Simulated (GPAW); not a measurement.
# MoGe2N4 monolayer in an electric field, part 3 of 3

Wanted: the out-of-plane polarisability of MoGe2N4 monolayer.

GPAW 26.7.0; GPAW, PAW setups; layer in a repeated cell with vacuum, relaxation of atoms and in-plane cell (the session's first sound run).

So far. Step 8 (In a field): The dipole is now 0.0359 e Å, against 0.0012 in the run without a field.

## Step 9: Field on

Level of this step: GPAW, PAW setups; slab in vacuum (GPAW).

The input, run.py:

```python
import json
import numpy as np
from ase import Atoms
from gpaw import GPAW, PW
from gpaw.external import ConstantElectricField

slab = Atoms(
    ['N', 'Ge', 'N', 'Mo', 'N', 'Ge', 'N'],
    positions=[
        [0.00000, -0.00000, 7.00000],
        [0.00000, 1.72179, 7.67306],
        [0.00000, 1.72179, 9.56434],
        [-0.00000, -0.00000, 10.78700],
        [0.00000, 1.72179, 12.00965],
        [0.00000, 1.72179, 13.90093],
        [0.00000, -0.00000, 14.57400]],
    cell=[[2.98222, 0.0, 0.0], [-1.49111, 2.58268, 0.0], [0.0, 0.0, 21.574]],
    pbc=[True, True, False])

slab.calc = GPAW(mode=PW(500), xc='PBE', kpts={'size': (12, 12, 1), 'gamma': True},
                 occupations={'name': 'fermi-dirac', 'width': 0.05}, nbands='200%',
                 convergence={'density': 1e-05}, maxiter=200,
                 poissonsolver={'dipolelayer': 'xy'},
                 external=ConstantElectricField(0.2, [0, 0, 1]),
                 symmetry={'tolerance': 1e-3}, txt='slab.txt')
result = {}
energy = slab.get_potential_energy()
fermi = slab.calc.get_fermi_level()
v = slab.calc.get_electrostatic_potential().mean((0, 1)) - fermi
n = slab.calc.get_pseudo_density().mean((0, 1))
L = slab.cell[2, 2]
z = np.arange(len(v)) * L / len(v)
low, high = slab.positions[:, 2].min(), slab.positions[:, 2].max()
below, above = np.interp([low - 4.8, high + 4.8], z, v)
slopes = [np.interp(x, z, np.gradient(v, z)) for x in (low - 4.8, high + 4.8)]
eps = np.array([[slab.calc.get_eigenvalues(k, s) for k in range(len(slab.calc.get_ibz_k_points()))]
                for s in range(slab.calc.get_number_of_spins())]) - fermi
top, bottom = eps[eps < 0].max(), eps[eps > 0].min()
dipole = slab.get_dipole_moment()[2]
print(f'energy {energy:.4f} eV, Fermi level {fermi:.4f} eV, dipole {dipole:.5f} e A')
print(f'potential 4.8 A off the faces, from the Fermi level: lower {below:.4f} eV, upper {above:.4f} eV')
print(f'slope of the potential there: lower {slopes[0]:.5f}, upper {slopes[1]:.5f} eV/A')
print(f'nearest levels on the mesh: {top:.4f} and {bottom:.4f} eV')
print('magnetic moment', round(slab.get_magnetic_moment(), 3))
result.update(energy=energy, fermi=fermi, dipole=dipole, below=below, above=above, slopes=slopes, edges=[top, bottom],
              z=z.tolist(), v=v.tolist(), n=n.tolist(), positions=slab.positions.tolist(),
              forces=slab.get_forces(apply_constraint=False).tolist(), moments=slab.get_magnetic_moments().tolist())
json.dump(result, open('result.json', 'w'))
```

Run with:

```console
> OMP_NUM_THREADS=1 OPENBLAS_NUM_THREADS=1 python run.py
```

What it wrote:

```text
energy -52.9952 eV, Fermi level 2.0144 eV, dipole 0.07180 e A
potential 4.8 A off the faces, from the Fermi level: lower 5.9518 eV, upper 4.2650 eV
slope of the potential there: lower -0.00052, upper 0.00049 eV/A
nearest levels on the mesh: -0.6981 and 0.6395 eV
magnetic moment 0.0
```

The job ended after 3 min (1 thread of Arm Neoverse V2, shared host; peak memory 0.55 GiB).

The electrostatic potential energy of an electron (without an applied field's), less the Fermi level, planar mean oscillates, so the rows of the table below give means over windows of 1.06 Å about each position, cut where the curve ends. Its maxima inside the range that stand out by 2 % of the span (Å: eV): 0.5: 5.95, 8.9: 0.302, 9.9: -8.42, 11.7: -8.74, 12.7: -0.407. Its minima: 7.6: -23.4, 9.6: -12.5, 10.8: -27.1, 11.9: -12.9, 14.0: -24.5.

Table of electrostatic potential energy of an electron (without an applied field's), less the Fermi level, planar mean by z; means over each step:

```
z (Å)  electrostatic potential energy of an electron (without an applied field's), less the Fermi level, planar mean (eV)
 0.53                                                                                                                5.80
 1.59                                                                                                                5.95
 2.65                                                                                                                5.95
 3.71                                                                                                                5.95
 4.77                                                                                                                5.91
 5.83                                                                                                                4.82
 6.89                                                                                                               -12.1
 7.95                                                                                                               -15.5
 9.01                                                                                                               -3.09
10.07                                                                                                               -13.1
11.13                                                                                                               -18.6
12.19                                                                                                               -7.13
13.25                                                                                                               -8.65
14.31                                                                                                               -20.5
15.37                                                                                                               0.453
16.43                                                                                                                4.16
17.49                                                                                                                4.26
18.55                                                                                                                4.26
19.61                                                                                                                4.27
20.67                                                                                                                4.27
```

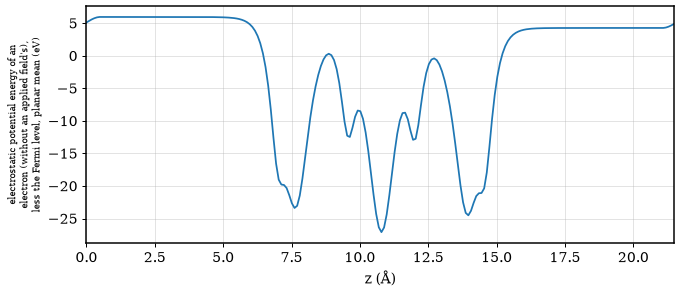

Electrostatic potential energy of an electron (without an applied field's), less the Fermi level, planar mean, plotted against z.

The dipole is now 0.0718 e Å, against 0.0012 in the run without a field.

## Step 10: In a field

run.py: that of step 9 with these lines changed.

```diff
@@ -23,3 +23,3 @@
                  poissonsolver={'dipolelayer': 'xy'},
-                 external=ConstantElectricField(0.2, [0, 0, 1]),
+                 external=ConstantElectricField(0.3, [0, 0, 1]),
                  symmetry={'tolerance': 1e-3}, txt='slab.txt')
```

What it wrote:

```text
energy -53.0042 eV, Fermi level 2.0134 eV, dipole 0.10771 e A
potential 4.8 A off the faces, from the Fermi level: lower 6.3757 eV, upper 3.8453 eV
slope of the potential there: lower -0.00053, upper 0.00049 eV/A
nearest levels on the mesh: -0.6978 and 0.6393 eV
magnetic moment 0.0
```

The job ended after 3 min (1 thread; peak memory 0.55 GiB).

The electrostatic potential energy of an electron (without an applied field's), less the Fermi level, planar mean oscillates, so the rows of the table below give means over windows of 2 Å about each position, cut where the curve ends. Its maxima inside the range that stand out by 2 % of the span (Å: eV): 0.5: 6.38, 8.9: 0.478, 9.9: -8.33, 11.7: -8.83, 12.7: -0.584. Its minima: 7.6: -23.1, 9.6: -12.4, 10.8: -27.1, 11.9: -13.0, 14.0: -24.8.

Electrostatic potential energy of an electron (without an applied field's), less the Fermi level, planar mean against z; means over each step:

```
z (Å)  electrostatic potential energy of an electron (without an applied field's), less the Fermi level, planar mean (eV)
    0                                                                                                                6.14
    2                                                                                                                6.38
    4                                                                                                                6.36
    6                                                                                                                1.60
    8                                                                                                               -12.3
   10                                                                                                               -13.5
   12                                                                                                               -8.75
   14                                                                                                               -16.1
   16                                                                                                                2.63
   18                                                                                                                3.84
   20                                                                                                                3.85
```

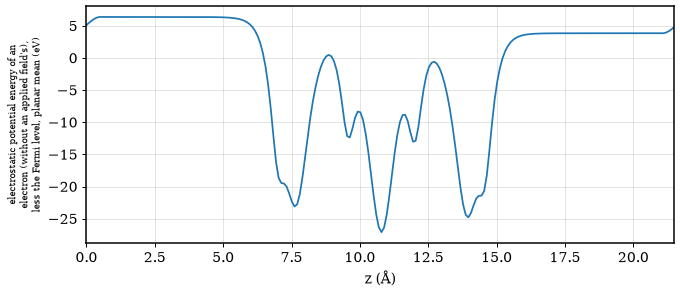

Electrostatic potential energy of an electron (without an applied field's), less the Fermi level, planar mean, plotted against z.

The dipole is now 0.108 e Å, against 0.0012 in the run without a field.

## Step 11: The series

The members are put on one axis.

This step: induced dipole against applied field (GPAW 26.7.0).

Table of dipole along the normal by field:

```
field (V/Å)  dipole along the normal (e·Å)
     -0.200                        -0.0718
     -0.100                        -0.0359
     -0.050                        -0.0180
      0.000                        0.00123
      0.050                         0.0180
      0.100                         0.0359
      0.200                         0.0718
      0.300                          0.108
```

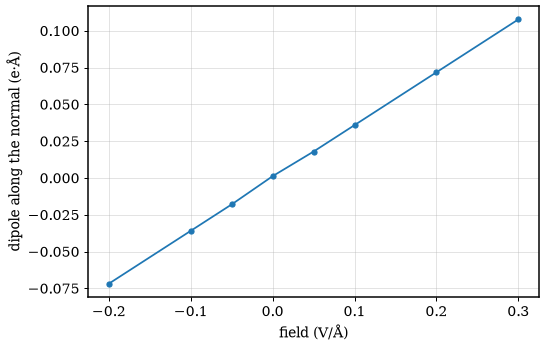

Dipole along the normal against field.

## Step 12: A changed run

One more run, with changed settings.

This step: GPAW, PAW setups; slab in vacuum (GPAW 26.7.0).

run.py: that of step 10 with these lines changed.

```diff
@@ -4,3 +4,2 @@
 from gpaw import GPAW, PW
-from gpaw.external import ConstantElectricField
 
@@ -19,7 +18,6 @@
 
-slab.calc = GPAW(mode=PW(500), xc='PBE', kpts={'size': (12, 12, 1), 'gamma': True},
+slab.calc = GPAW(mode=PW(500), xc='PBE', kpts={'size': (1, 1, 1), 'gamma': True},
                  occupations={'name': 'fermi-dirac', 'width': 0.05}, nbands='200%',
-                 convergence={'density': 1e-05}, maxiter=200,
+                 convergence={'density': 1e-05}, maxiter=100,
                  poissonsolver={'dipolelayer': 'xy'},
-                 external=ConstantElectricField(0.3, [0, 0, 1]),
                  symmetry={'tolerance': 1e-3}, txt='slab.txt')
```

What it wrote:

```text
energy -28.6474 eV, Fermi level 2.1467 eV, dipole 0.00123 e A
potential 4.8 A off the faces, from the Fermi level: lower 6.0121 eV, upper 6.0147 eV
slope of the potential there: lower -0.00075, upper 0.00075 eV/A
nearest levels on the mesh: -1.1959 and 1.2637 eV
magnetic moment 0.0
```

The job ended after 5 s (1 thread; peak memory 0.18 GiB).

The run finished. A setting was moved off its sound value on purpose, so it serves as a test and not as the result.

The fault put into the input: one k-point (kpts = [1, 1]).

The two runs compared:

```
                    quantity  this run  sound run  difference
    upper work function (eV)    6.0147     5.1081       0.907
    lower work function (eV)    6.0121     5.1054       0.907
upper ionisation energy (eV)    7.2106     5.8064        1.40
```

The two runs differ clearly in the upper ionisation energy: 7.21 eV against 5.81 eV.

## Step 13: Results

```json
{
 "work function, both faces (Fermi level placed in the gap by the smearing)": "5.11 eV",
 "ionisation energy from the upper face (highest filled level on the mesh)": "5.81 eV",
 "electron affinity from the upper face (lowest empty Kohn-Sham level on the mesh)": "4.47 eV",
 "dipole along the normal": "0.0012 e Å, near the numerical noise",
 "induced dipole per field": "0.359 e Å per V/Å",
 "out-of-plane polarisability per area, α/(ε0 A)": "8.43 Å"
}
```

The field induces 0.359 e Å per V/Å, a polarisable thickness α/(ε0 A) of 8.43 Å beside 7.57 Å between the outermost nuclei. A perfect conductor would give the distance between its two image planes; a dielectric of thickness t gives t(1 - 1/ε). The levels nearest the Fermi level on the mesh lie 1.34 eV apart, so the slab is gapped there: the smearing puts the Fermi level inside the gap, and from either face the ionisation energy is the work function plus 0.70 eV. Both are Kohn-Sham levels on the mesh, and semilocal gaps are too small, so the affinity tends to come out too large and the ionisation energy too small. The induced dipole is linear in the field over this range. The small printed dipole stands for a step of -29 meV from the lower to the upper face, and the probes find 2.7 meV; values this small are near the numerical noise of both. The layer's cell and atoms come from the relaxation; spin-orbit coupling and temperature are left out.

[Logs are printed without paths, hosts, clocks, repeated set-up lines and the standing remarks that a program may print on its own settings, such as how far it seeks lower states.]

[Hosts, paths, dates, database ids (printed as entryN), source tags and the programs' standing remarks are cut or masked in the printed files.]
